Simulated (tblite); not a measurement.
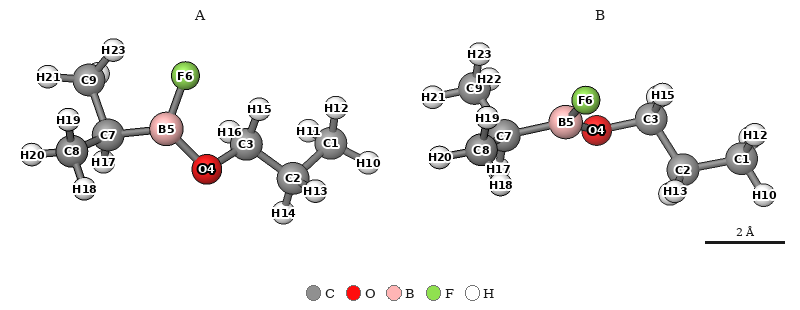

Two geometries of C₆H₁₄BFO, drawn at one scale. One is the start of a relaxation, the other its converged end. The picture is a ball-and-stick view, seen at a tilt.

These are results of tblite, GFN2-xTB geometry optimisation, gas phase, not measurements. 

> Which of the two is the end point?

Structure B is the relaxed one. The largest move after the best rigid fit is that of O4, 1.61 Å. By element the largest moves are O 1.61 Å, H 1.26 Å, C 0.87 Å, F 0.82 Å, B 0.42 Å. Near-neighbour distances that change, for instance: O4–B5 1.468 → 1.326 Å, B5–F6 1.455 → 1.347 Å, C9–H23 1.130 → 1.088 Å, C1–H11 1.116 → 1.088 Å. Among the angles between lasting bonds that change: C3–O4–B5 104.6° → 125.3°, H21–C9–H22 115.1° → 108.7°, B5–C7–H17 115.3° → 109.3°. Groups turn about C3–O4 by about 70°, O4–B5 by about 50°, C7–C9 by about 30°. The energy falls by 38.7 kcal/mol in 151 geometry steps.

Run time: the GFN2-xTB geometry optimisation behind this (23 atoms in its input) took 1.8 s (wall time) on one thread of Arm Neoverse N1, with a peak memory of 0.18 GiB. The host was shared with other jobs.
